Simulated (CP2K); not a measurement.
# Trifluoromethylacetylene: bond lengths and angles

Trifluoromethylacetylene (C₃HF₃), its geometry optimised with PBE in CP2K. Hydrogen atoms carry no label.

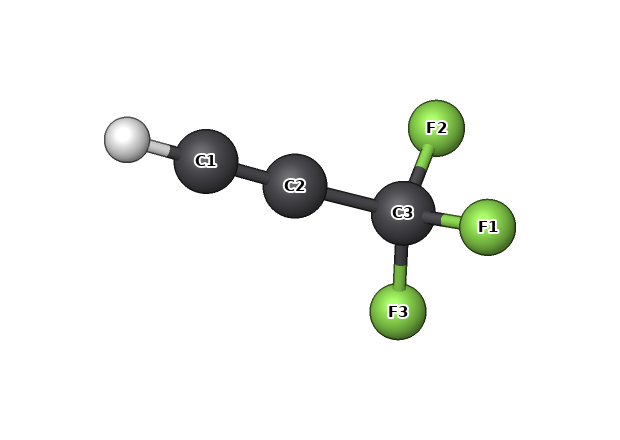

The atoms other than hydrogen don't lie in one plane. Among the bonds without hydrogen the shortest is a C–C bond with 1.208 Å, the longest a C–C bond with 1.459 Å. The four neighbours of C3 form a tetrahedron. As a rule a carbon–carbon single bond measures about 1.54 Å, a double bond 1.34 Å and a triple bond 1.20 Å, so the lengths tell the bonds apart.

| bond | length (Å) |
| --- | --- |
| C1–C2 | 1.208 |
| C2–C3 | 1.459 |
| C3–F1 | 1.365 |
| C3–F2 | 1.369 |
| C3–F3 | 1.366 |

| angle | degrees |
| --- | --- |
| C1–C2–C3 | 178.7 |
| C2–C3–F1 | 111.6 |
| C2–C3–F2 | 111.1 |
| C2–C3–F3 | 112.1 |
| F1–C3–F2 | 107.5 |
| F1–C3–F3 | 106.7 |
| F2–C3–F3 | 107.6 |

The run (CP2K, relaxation, PBE, C3HF3, 7 atoms, basis TZV2P-MOLOPT) took 8.6 min on 2 threads of Arm Neoverse V1, shared host.
